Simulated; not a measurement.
# AlGa3N4: what a guessed cell relaxes into, part 3 of 3

Where does this trial cell of AlGa3N4 go when cell and atoms are let free?

DFT PBE, scalar-relativistic, plane waves, PAW. The steps go on from the part before.

## (5) Full relaxation

The end of the coarse run is made exact in the group found at a tolerance of 0.06 Å and reduced to its primitive cell.

The input, input.yaml:

```yaml
crystal:
  lattice:
    - [2.9842363129, 0.0, 0.0]
    - [0.0, 2.9842363129, 0.0]
    - [0.0, 0.0, 8.4511509708]
  atoms:
    - { symbol: Al, position: [0.5, 0.5, 0.5] }
    - { symbol: Ga, position: [0.0, 0.0, 0.2533426815] }
    - { symbol: Ga, position: [0.0, 0.0, 0.7466573185] }
    - { symbol: Ga, position: [0.5, 0.5, 0.0] }
    - { symbol: "N", position: [0.0, 0.0, 0.0] }
    - { symbol: "N", position: [0.5, 0.5, 0.2562908071] }
    - { symbol: "N", position: [0.0, 0.0, 0.5] }
    - { symbol: "N", position: [0.5, 0.5, 0.7437091929] }
basis:
  ecutwfc: 420
kpoints:
  mp_grid: { grid: [10, 10, 4] }
hamiltonian:
  xc: pbe
scf:
  occupations: { method: gaussian, width: 0.02 }
output:
  forces: true
  stress: true
  eigenvalues: true
  write_density: true
  write_potential: true
  elf: true
  volumetric_format: npy
relax:
  adjacent_minimum: "off"
  f_tol: 0.01
  max_steps: 80
  cell: { stress_tol: 0.05 }
```

Command:

```sh
dft run input.yaml --threads 1 --pin off --max-ram 2560MiB --backend cpu --events-out ev --progress --plain --runs-dir out
```

The log of the run:

```text
Warning: RAYON_NUM_THREADS=1 ignored (pool sized by the plan → 1); use --threads N
Engine: dft, x86_64-unknown-linux-gnu
Pseudopotentials: kind: paw
Pseudopotential: Al, paw, valence charge 3, recommended cutoff 420 eV (normal), Al.paw
Pseudopotential: Ga, paw, valence charge 13, recommended cutoff 420 eV (normal), Ga.paw
Pseudopotential: N, paw, valence charge 5, recommended cutoff 420 eV (normal), N.paw
Functional definition: PBE
  parameter kappa = 0.804
  parameter beta = 0.06672455060314922
  exchange = pbe_x(kappa = kappa, mu = beta*pi^2/3)
  correlation = pbe_c(beta = beta)
Crystal: 8 atoms, lattice volume = 75.263 Å³
Basis set: ecut = 420 eV, 1401 PW (Γ), exchange–correlation on 40×40×120 points (8 copies of the dense FFT grid, shifted against one another)
Bands: 39, of which v1, the nominal top of the filled ones, is band 31 counted from 1 (30 counted from 0)
Symmetry: 16 space group operations
Space group: P4/mmm (ITA 123), of the structure as read, at distance tolerance 4.2e-5 Å
k-points: 63 of 400
Non-local potential: Al, projectors of the file, l = 0: 2, l = 1: 2, l = 2: 1
Non-local potential: Ga, projectors of the file, l = 0: 2, l = 1: 2, l = 2: 3, l = 3: 1
Non-local potential: N, projectors of the file, l = 0: 2, l = 1: 2, l = 2: 1
PAW form: soft (Blöchl's): semilocal exchange-correlation on the pseudo side does not see the compensation charge
PAW one-centre angular grid: Al, 110 points (default); XC on 64 Gauss nodes
PAW one-centre angular grid: Ga, 590 points (default); XC on 64 Gauss nodes
PAW one-centre angular grid: N, 110 points (default); XC on 64 Gauss nodes
Initial density: superposition of atomic densities (neutral atoms: chi_scale 0, normalization atom), corrected by the library's trained network
Initial wavefunctions: pseudopotential atomic-orbital guess
Functional: x = pbe(κ = 0.804, μ = 0.2195149727645171), c = pbe(β = 0.06672455060314922)
SCF iter   1: F=—  HF=-13424.625471 eV  |F-HF|=—  |Δ(HF+E_count)|=         —  Δρ=2.41e-3  dr2=5.35e-3  ethr=1.77e-3  ⟨swp⟩=7.0  Hψ=9483  notcnv=0  defer=2
preconditioner: auto → Resta (q_TF=auto, 2.642 Å⁻¹)  ε∞=5.1  [insulator: Δε(μ)=0.731 eV  Ē_g=16.681 eV  σ=0.020 eV  W_gap=1.00  n_scr=26 (ndim 8)  ℏωp=33.7 eV  f_vac=0.000  D(μ)=0.00/eV (n_scr^D=0)  ε∞_Penn≈5.1]
SCF iter   2: F=—  HF=-13424.624720 eV  |F-HF|=—  |Δ(HF+E_count)|=   7.51e-4  Δρ=1.34e-3  dr2=1.01e-3  ethr=8.63e-6  ⟨swp⟩=2.1  Hψ=4613  notcnv=0  defer=134
SCF iter   3: F=—  HF=-13424.624820 eV  |F-HF|=—  |Δ(HF+E_count)|=   1.01e-4  Δρ=5.14e-4  dr2=1.73e-4  ethr=1.63e-6  ⟨swp⟩=2.0  Hψ=3113  notcnv=0  defer=134
SCF iter   4: F=—  HF=-13424.624794 eV  |F-HF|=—  |Δ(HF+E_count)|=   2.60e-5  Δρ=1.16e-4  dr2=8.30e-6  ethr=2.79e-7  ⟨swp⟩=2.1  Hψ=3811  notcnv=0  defer=134
SCF iter   5: F=—  HF=-13424.624605 eV  |F-HF|=—  |Δ(HF+E_count)|=   1.89e-4  Δρ=4.48e-5  dr2=1.51e-6  ethr=1.34e-8  ⟨swp⟩=2.0  Hψ=4128  notcnv=0  defer=134
SCF iter   6: F=-13424.624605 eV  HF=-13424.624605 eV  |F-HF|=5.17e-9  |Δ(HF+E_count)|=   1.87e-7  Δρ=1.28e-5  dr2=9.14e-8  ethr=1.61e-10  ⟨swp⟩=11.3  Hψ=17854  notcnv=0
SCF 1 converged in 6 iterations: F = -13424.624605 eV  dr2 = 9.14e-8
relax step   1: F+E_penalty+E_count = -13424.62460504 eV  Δ(F+E_penalty+E_count) = +0.000e0 eV  max|allowed force component| = 1.014e-3 eV/Å  Δτ_max = 0.0000 Å  P = +0.070 GPa  Ω = 75.263 Å³  (6 SCF iters, dr2 threshold 1.00e-7 eV, accepted)
Crystal: 8 atoms, lattice volume = 75.278 Å³
Initial density: handed on by an earlier stage of this run
Initial wavefunctions: those handed on with the density
iter 1 solved again at ethr=3.27e-9 eV; its pass at ethr=3.10e-3 eV (dr2=2.02e-6 eV) is discarded
SCF iter   1: F=—  HF=-13424.624755 eV  |F-HF|=—  |Δ(HF+E_count)|=         —  Δρ=5.41e-5  dr2=2.15e-6  ethr=3.27e-9  ⟨swp⟩=2.1  Hψ=10422  notcnv=0
preconditioner: auto → Resta (q_TF=auto, 2.641 Å⁻¹)  ε∞=5.1  [insulator: Δε(μ)=0.731 eV  Ē_g=16.693 eV  σ=0.020 eV  W_gap=1.00  n_scr=26 (ndim 8)  ℏωp=33.7 eV  f_vac=0.000  D(μ)=0.00/eV (n_scr^D=0)  ε∞_Penn≈5.1]
SCF iter   2: F=—  HF=-13424.624565 eV  |F-HF|=—  |Δ(HF+E_count)|=   1.91e-4  Δρ=1.93e-5  dr2=1.83e-7  ethr=3.27e-9  ⟨swp⟩=2.0  Hψ=4372  notcnv=0
SCF iter   3: F=-13424.624565 eV  HF=-13424.624565 eV  |F-HF|=1.05e-8  |Δ(HF+E_count)|=   1.45e-8  Δρ=9.60e-6  dr2=4.87e-8  ethr=1.55e-10  ⟨swp⟩=7.5  Hψ=13306  notcnv=0
SCF 2 converged in 3 iterations: F = -13424.624565 eV  dr2 = 4.87e-8
relax step   2: F+E_penalty+E_count = -13424.62456455 eV  Δ(F+E_penalty+E_count) = +4.049e-5 eV  max|allowed force component| = 8.067e-4 eV/Å  Δτ_max = 0.0001 Å  P = +0.026 GPa  Ω = 75.278 Å³  energy of the carried Pulay correction = -5.545e-5 eV  (3 SCF iters, dr2 threshold 9.61e-8 eV, accepted)
Crystal: 8 atoms, lattice volume = 75.294 Å³
iter 1 solved again at ethr=8.07e-9 eV; its pass at ethr=3.10e-3 eV (dr2=5.00e-6 eV) is discarded
SCF iter   1: F=—  HF=-13424.624719 eV  |F-HF|=—  |Δ(HF+E_count)|=         —  Δρ=9.45e-5  dr2=5.65e-6  ethr=8.07e-9  ⟨swp⟩=2.1  Hψ=10918  notcnv=0
preconditioner: auto → Resta (q_TF=auto, 2.641 Å⁻¹)  ε∞=5.1  [insulator: Δε(μ)=0.727 eV  Ē_g=16.691 eV  σ=0.020 eV  W_gap=1.00  n_scr=26 (ndim 8)  ℏωp=33.7 eV  f_vac=0.000  D(μ)=0.00/eV (n_scr^D=0)  ε∞_Penn≈5.1]
SCF iter   2: F=—  HF=-13424.624527 eV  |F-HF|=—  |Δ(HF+E_count)|=   1.92e-4  Δρ=4.59e-5  dr2=1.03e-6  ethr=8.07e-9  ⟨swp⟩=2.0  Hψ=3573  notcnv=0
SCF iter   3: F=—  HF=-13424.624527 eV  |F-HF|=—  |Δ(HF+E_count)|=   2.08e-7  Δρ=1.51e-5  dr2=1.59e-7  ethr=1.66e-9  ⟨swp⟩=2.0  Hψ=4359  notcnv=0
SCF iter   4: F=-13424.624527 eV  HF=-13424.624527 eV  |F-HF|=3.42e-9  |Δ(HF+E_count)|=   2.64e-8  Δρ=3.65e-6  dr2=6.83e-9  ethr=6.88e-11  ⟨swp⟩=7.3  Hψ=13400  notcnv=0
SCF 3 converged in 4 iterations: F = -13424.624527 eV  dr2 = 6.83e-9
relax step   3: F+E_penalty+E_count = -13424.62452722 eV  Δ(F+E_penalty+E_count) = +3.733e-5 eV  max|allowed force component| = 8.592e-4 eV/Å  Δτ_max = 0.0002 Å  P = -0.020 GPa  Ω = 75.294 Å³  energy of the carried Pulay correction = -1.140e-4 eV  (4 SCF iters, dr2 threshold 4.27e-8 eV, accepted)
Initial wavefunctions: pseudopotential atomic-orbital guess (no wavefunctions were taken with the density)
iter 1 solved again at ethr=2.11e-8 eV; its pass at ethr=3.10e-3 eV (dr2=1.31e-5 eV) is discarded
SCF iter   1: F=—  HF=-13424.624800 eV  |F-HF|=—  |Δ(HF+E_count)|=         —  Δρ=8.94e-6  dr2=7.32e-8  ethr=2.11e-8  ⟨swp⟩=3.0  Hψ=16626  notcnv=0
preconditioner: auto → Resta (q_TF=auto, 2.641 Å⁻¹)  ε∞=5.1  [insulator: Δε(μ)=0.728 eV  Ē_g=16.691 eV  σ=0.020 eV  W_gap=1.00  n_scr=26 (ndim 8)  ℏωp=33.7 eV  f_vac=0.000  D(μ)=0.00/eV (n_scr^D=0)  ε∞_Penn≈5.1]
SCF iter   2: F=—  HF=-13424.624609 eV  |F-HF|=—  |Δ(HF+E_count)|=   1.91e-4  Δρ=4.55e-6  dr2=1.69e-8  ethr=1.18e-10  ⟨swp⟩=2.9  Hψ=4550  notcnv=0
SCF iter   3: F=—  HF=-13424.624609 eV  |F-HF|=—  |Δ(HF+E_count)|=   1.06e-9  Δρ=2.93e-6  dr2=6.60e-9  ethr=2.72e-11  ⟨swp⟩=1.0  Hψ=2457  notcnv=0
SCF iter   4: F=—  HF=-13424.624609 eV  |F-HF|=—  |Δ(HF+E_count)|=  2.09e-10  Δρ=6.05e-7  dr2=1.82e-10  ethr=1.06e-11  ⟨swp⟩=2.0  Hψ=3104  notcnv=0
SCF iter   5: F=-13424.624609 eV  HF=-13424.624609 eV  |F-HF|=4.00e-11  |Δ(HF+E_count)|=  1.82e-11  Δρ=2.16e-7  dr2=4.49e-11  ethr=1.00e-12  ⟨swp⟩=6.2  Hψ=10906  notcnv=0
SCF 4 converged in 5 iterations: F = -13424.624609 eV  dr2 = 4.49e-11
relax step   4: F+E_penalty+E_count = -13424.62460887 eV  Δ(F+E_penalty+E_count) = -8.165e-5 eV  max|allowed force component| = 8.575e-4 eV/Å  Δτ_max = 0.0000 Å  P = -0.018 GPa  Ω = 75.294 Å³  stress off target by 3.03e-2 GPa  SCF on the basis re-selected at this cell (its energy is not comparable with the rows above)  (5 SCF iters)
basis re-selected at this cell: Δ(F+E_penalty+E_count) = -8.165e-5 eV, ΔP = +0.002 GPa vs the last step (what re-selecting the basis moved, of the pressure what is left beyond the Pulay correction that the steps carried, after the strain that the cell walked since its last selection, with what the two solves' SCF thresholds leave and, on support functions, any second-order correction that the steps lacked; it is no measure of the basis error at this ecutwfc). This SCF's stress stands 3.03e-2 GPa from its target on what of the cell is left free (relax.cell.stress_tol is 5.00e-2 GPa) and its largest allowed force component is 8.58e-4 eV/Å (relax.f_tol is 1.00e-2 eV/Å): within both
SCF converged after 5 iterations
Free energy (F): -13424.624609 eV
Harris-Foulkes:  -13424.624609 eV  (|F-HF|=4.00e-11)
Internal energy: -13424.624609 eV  (E = F + TS)
E sigma→0 (E₀):  -13424.624609 eV
Fermi energy:    12.603197 eV
--- Per-component energies (eV) ---
  E_band       = 145.908881
  E_kinetic    = 902.142306
  E_local      = -6138.569323  (includes V_loc(G=0)·N_el)
  E_nonlocal   = 1485.414928
  E_hartree    = 2880.565403
  E_xc         = -487.215536
  E_vxc        = -509.985484  (∫ρ·V_xc dr)
  E_paw        = -6966.444157  (= ΣΔE_a)
  E_vpaw       = -1354.224491  (= ΣTr[D̂ρ^β])
  E_aug_tail   = -0.000205  (compensation charges beyond the density's cutoff)
  E_ewald      = -5100.518025
  E_smearing   = -0.000000  (= −TS)
  E_closure    = -0.000000  (closes the sum)
  Σ components = -13424.624609   (vs F -13424.624609, Δ=0.00e0)
--- Forces (eV/Å), atoms counted from 1 ---
  atom   1  Al     0.00000000    -0.00000000     0.00000000
  atom   2  Ga     0.00000000     0.00000000     0.00032118
  atom   3  Ga     0.00000000     0.00000000    -0.00032118
  atom   4  Ga     0.00000000     0.00000000     0.00000000
  atom   5  N     -0.00000000    -0.00000000     0.00000000
  atom   6  N      0.00000000     0.00000000    -0.00085752
  atom   7  N      0.00000000     0.00000000     0.00000000
  atom   8  N      0.00000000     0.00000000     0.00085752
  max |Σ_I F_I| component: 2.96e-31 eV/Å
--- Stress (GPa, compression-positive) ---
       -0.030307       0.000000       0.000000
        0.000000      -0.030307       0.000000
        0.000000       0.000000       0.008041
  P = ⅓ Tr σ = -0.0175 GPa (-0.175 kbar)
--- Band table (eV; the first three rows and the last of 63) ---
  k-point 0: bands = ["-4.8238", "-3.6886", "-3.6204", "-2.9177", "-1.9388", "-1.7830", "-1.7614", "-1.7446", "-1.7446", "-1.6835", "-1.5939", "-1.5692", "-1.5692", "-1.5403", "-1.5318", "-1.5087", "-1.5087", "-1.4822", "0.8913", "5.2979", "8.4862", "8.6324", "9.3832", "9.3832", "10.4816", "10.4816", "10.6211", "10.6211", "11.9051", "11.9291", "11.9291", "13.3515", "14.8519", "17.0511", "18.0004", "18.8938", "21.2200", "21.4746", "21.5111"]
  k-point 1: bands = ["-4.7287", "-4.0351", "-3.4718", "-2.8700", "-1.9388", "-1.7835", "-1.7610", "-1.7453", "-1.7453", "-1.6949", "-1.6835", "-1.5653", "-1.5653", "-1.5404", "-1.5317", "-1.5120", "-1.5120", "-1.0780", "0.5060", "5.6971", "7.6116", "9.4673", "9.4673", "9.5099", "10.0916", "10.0916", "11.0180", "11.0180", "11.4189", "11.8378", "11.8378", "13.6130", "15.1967", "16.2567", "17.9321", "18.9209", "20.8672", "22.0700", "22.2349"]
  k-point 2: bands = ["-4.5120", "-4.3760", "-3.4354", "-2.8357", "-1.9387", "-1.7839", "-1.7606", "-1.7460", "-1.7460", "-1.7215", "-1.6835", "-1.5608", "-1.5608", "-1.5404", "-1.5316", "-1.5158", "-1.5158", "-0.3805", "-0.2337", "6.3868", "6.8315", "9.6700", "9.6700", "9.7605", "9.7605", "10.3946", "10.5777", "11.2984", "11.2984", "11.6859", "11.6859", "14.0466", "14.9489", "16.2959", "17.4139", "18.9503", "20.6542", "22.7642", "23.5670"]
  k-point 62: bands = ["-3.3476", "-3.2348", "-3.1062", "-2.1360", "-1.8997", "-1.8997", "-1.6791", "-1.6668", "-1.6668", "-1.5939", "-1.5693", "-1.5693", "-1.5444", "-1.4092", "-1.4092", "-0.2174", "1.0984", "1.1499", "1.2382", "5.7028", "5.7028", "5.8122", "5.8122", "8.2919", "8.2919", "8.3157", "8.4043", "8.4612", "8.8156", "8.8156", "8.8426", "14.7297", "15.0466", "15.0503", "17.2365", "20.2103", "20.2103", "20.8804", "20.8804"]
--- Relaxed structure (3 steps of the walk, 3 accepted, 1 SCFs on fresh bases) ---
  F+E_penalty+E_count = -13424.62460887 eV   max|allowed force component| = 8.575e-4 eV/Å   (the final SCF, on the basis selected at the relaxed cell)
  cell:  # Å, volume = 75.2939 Å³
    - [2.983756868981671, 4.2539882977774656e-36, 0.0]
    - [4.2539882977774656e-36, 2.983756868981671, 0.0]
    - [0.0, 0.0, 8.457321664610731]
  atoms:
    - { symbol: Al, position: [0.5, 0.5, 0.49999999999999994] }
    - { symbol: Ga, position: [9.453629492337145e-38, 3.9390122884738106e-39, 0.253379716018546] }
    - { symbol: Ga, position: [1.575604915389524e-37, 3.9390122884738106e-39, 0.746620283981454] }
    - { symbol: Ga, position: [0.5, 0.5, -4.009077344285656e-22] }
    - { symbol: N, position: [9.453629492337145e-38, -7.484123348100239e-38, -4.009077344285656e-22] }
    - { symbol: N, position: [0.5, 0.5, 0.25633142571418066] }
    - { symbol: N, position: [-5.357056712324382e-37, -4.3329135173211913e-38, 0.49999999999999994] }
    - { symbol: N, position: [0.5, 0.5, 0.7436685742858192] }
```

It took 54 s on 1 thread of Intel Xeon Platinum 8259CL at 2.50GHz (Skylake/Cascade Lake), shared host; peak memory 0.52 GiB.

Step by step:

```csv
step,energy from step 1 (eV/cell),largest force component (eV/Å),pressure (GPa),volume (Å³)
1,0.0000,0.0010,0.07,75.26
2,0.0000,0.0008,0.03,75.28
3,0.0001,0.0009,-0.02,75.29
4,0.0000,0.0009,-0.02,75.29
```

Step 1 is the start. Step 4 repeats the geometry before it on a plane-wave basis chosen anew for that cell, so its energy need not be comparable with the rows above.

|  | before | after | change |
| --- | --- | --- | --- |
| a (Å) | 2.984 | 2.984 | 0.0 % |
| b (Å) | 2.984 | 2.984 | 0.0 % |
| c (Å) | 8.451 | 8.457 | +0.1 % |
| volume (Å³/atom) | 9.41 | 9.41 | 0.0 % |
| shortest distance (Å) | 2.060 | 2.061 | +0.1 % |
| space group (0.01 Å) | P4/mmm | P4/mmm | same |

The run keeps the 16 symmetry operations of the start, so it could not have lowered the symmetry.

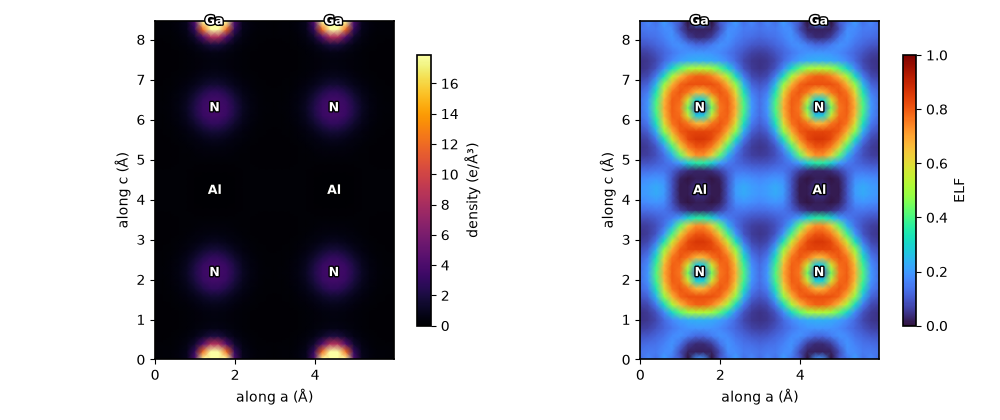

Density (left) and ELF (right) in a lattice plane of the grid's cell (edges 2.98 and 8.46 Å, at 0.500 of the third edge), which holds Al and Ga and N. Only atoms in the plane are labelled; the density scale stops at 17.88 e/Å³. Both are smooth fields of the valence electrons: close to the nuclei they are not physical.

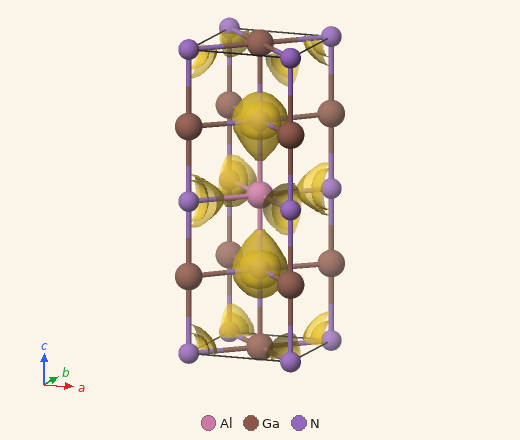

Surface of ELF = 0.79, drawn in one cell.

Maxima of ELF outside the ion cores: 0.86 on the N–Al line, 0.8 Å from N; 0.85 in the shell around N, 0.7 Å from N.

## (6) Variant: lower_state_search standard

The input, input.yaml:

```yaml
crystal:
  lattice:
    - [2.983756869, 0.0, 0.0]
    - [0.0, 2.983756869, 0.0]
    - [0.0, 0.0, 8.4573216646]
  atoms:
    - { symbol: Al, position: [0.5, 0.5, 0.5] }
    - { symbol: Ga, position: [0.0, 0.0, 0.253379716] }
    - { symbol: Ga, position: [0.0, 0.0, 0.746620284] }
    - { symbol: Ga, position: [0.5, 0.5, 0.0] }
    - { symbol: "N", position: [0.0, 0.0, 0.0] }
    - { symbol: "N", position: [0.5, 0.5, 0.2563314257] }
    - { symbol: "N", position: [0.0, 0.0, 0.5] }
    - { symbol: "N", position: [0.5, 0.5, 0.7436685743] }
basis:
  ecutwfc: 420
kpoints:
  mp_grid: { grid: [10, 10, 4] }
hamiltonian:
  xc: pbe
scf:
  occupations: { method: gaussian, width: 0.02 }
  lower_state_search: standard
output:
  forces: true
  eigenvalues: true
  stress: true
```

Command:

```sh
dft run input.yaml --threads 1 --pin off --max-ram 2560MiB --backend cpu --events-out ev --progress --plain --runs-dir out
```

The log of the run (excerpt; [...] marks lines left out):

```text
Warning: RAYON_NUM_THREADS=1 ignored (pool sized by the plan → 1); use --threads N
[...]
[... 5 set-up lines as earlier in the session ...]
[...]
Crystal: 8 atoms, lattice volume = 75.294 Å³
[...]
  atom   5  N      0.00000000     0.00000000     0.00000000
  atom   6  N     -0.00000000     0.00000000    -0.00084359
  atom   7  N      0.00000000     0.00000000     0.00000000
  atom   8  N      0.00000000     0.00000000     0.00084359
[...]
--- Stress (GPa, compression-positive) ---
       -0.030359       0.000000       0.000000
        0.000000      -0.030359       0.000000
        0.000000       0.000000       0.007856
  P = ⅓ Tr σ = -0.0176 GPa (-0.176 kbar)
--- Band table (eV; the first three rows and the last of 63) ---
[...]
```

Run time: 12 s. Hardware: 1 thread of Intel Xeon Platinum 8259CL at 2.50GHz (Skylake/Cascade Lake), shared host; peak memory 0.48 GiB.

```
    run     ending  energy change  pressure (GPa)  gap (eV)  force (eV/Å)  cycles  time
 step 5  converged              0             0.0      0.73          0.00       -  54 s
variant  converged   0.0 meV/atom             0.0      0.73          0.00       6  12 s
```

The changed input (search for lower states) leaves the energy the same to the digits printed.

## (7) What came out

This closing draws on all 3 parts. Changes of volume or cell count from the first structure of part 1.

| quantity | value |
| --- | --- |
| symmetry at the end (tolerance 0.02 Å) | space group P4/mmm (No. 123) |
| conventional cell | a = 2.984 Å, b = 2.984 Å, c = 8.457 Å, α = 90.00°, β = 90.00°, γ = 90.00° |
| volume | 9.41 Å³/atom |
| energy over the elements (uncorrected; H, N, O, F and Cl as molecules) | -0.25 eV/atom |
| gap on the mesh | 0.73 eV |

What this shows: The space group P4/mmm (No. 123) is kept, and the volume per atom shrinks by 33.0 % from the first guess. A negative formation energy is needed for stability but isn't enough; other structures and compounds were not set against it here. No finished test with a distortion of lower symmetry is shown, so the end may be a saddle point. Other magnetic orders were not searched.
